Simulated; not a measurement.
# The band structure of 1T-SrCl₂ monolayer

1T-SrCl₂ monolayer, with a = 4.399 Å in the plane. The bands below were taken from a PBE calculation by the program (a plane-wave cutoff of 420 eV and 12 × 12 × 1 k-points). Zero is the top of the valence band.

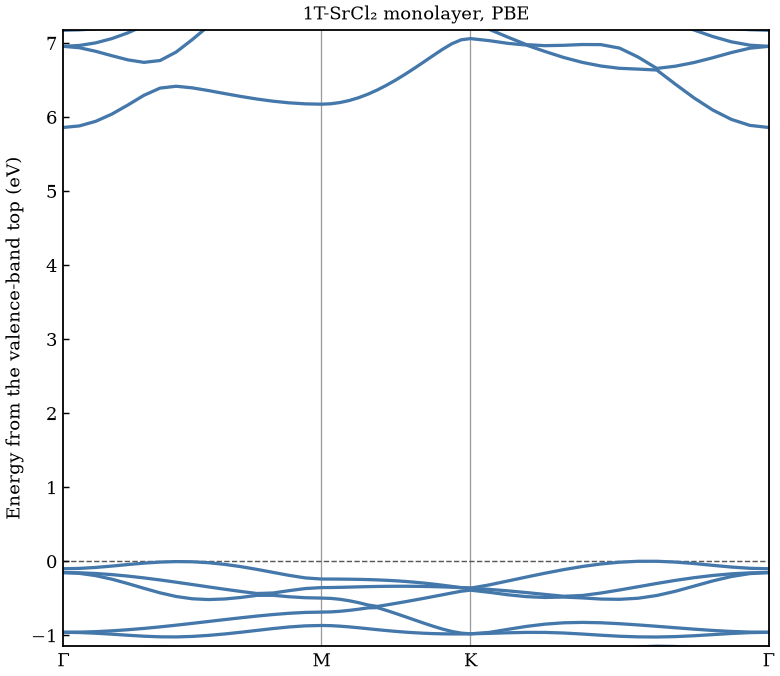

On the lines shown, the highest filled state is between Γ and K (about 37 % of the way from Γ), the lowest empty one at Γ. That makes an indirect gap of 5.86 eV. Vertical transitions start at 5.96 eV, at Γ. Another maximum, between Γ and M (about 44 % of the way from Γ), lies only 4 meV lower. PBE as a rule gives too small a gap, so the measured one is probably larger.

Run time: 6.8 s on 2 threads of Intel Xeon 6975P-C (Granite Rapids), shared host (SCF, bands and DOS, PBE-D3(BJ), SrCl2, 3 atoms, k-mesh 12×12×1, cutoff 420 eV).
